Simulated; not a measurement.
# 96GeO₂–4K₂O (mol %) glass: distribution of bond angles

A 96GeO₂–4K₂O (mol %) glass at 3.82 g/cm³. 81 atoms were melted at 4000 K with the pair potential of Pedone and co-workers (2006) and cooled to 300 K at 20 K/ps. After that cell and atoms were relaxed with PBE, which took the density from 3.62 to 3.82 g/cm³.

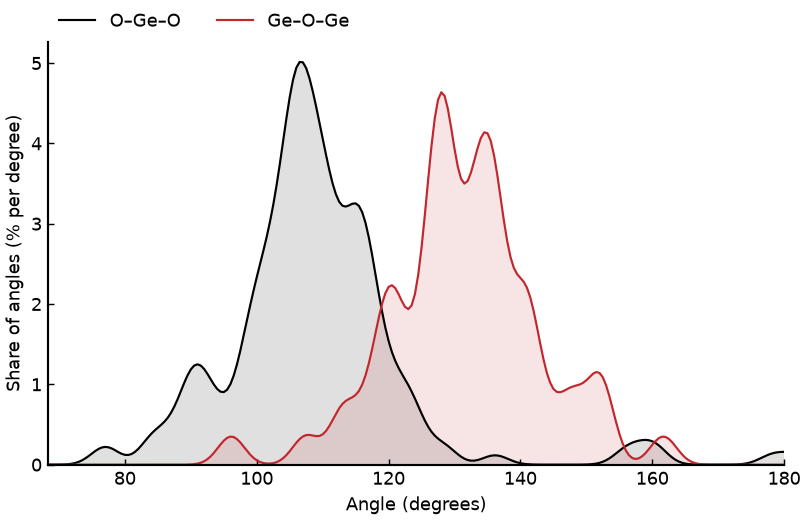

The O–Ge–O angles average 108.8° with a standard deviation of 13.5°; 22 of the 26 Ge atoms have four neighbours and 4 five, counted to 2.4 Å. The Ge–O–Ge angles average 131.4° with a standard deviation of 11.5°. The curves are smoothed by 2°.

Unless a measurement is named, the values are calculated.

The run (cell relaxation, PBE, K2Ge26O53, 81 atoms, k-mesh 1×1×1, cutoff 420 eV) took 8.6 min on 4 threads of Arm Neoverse V1, shared host.
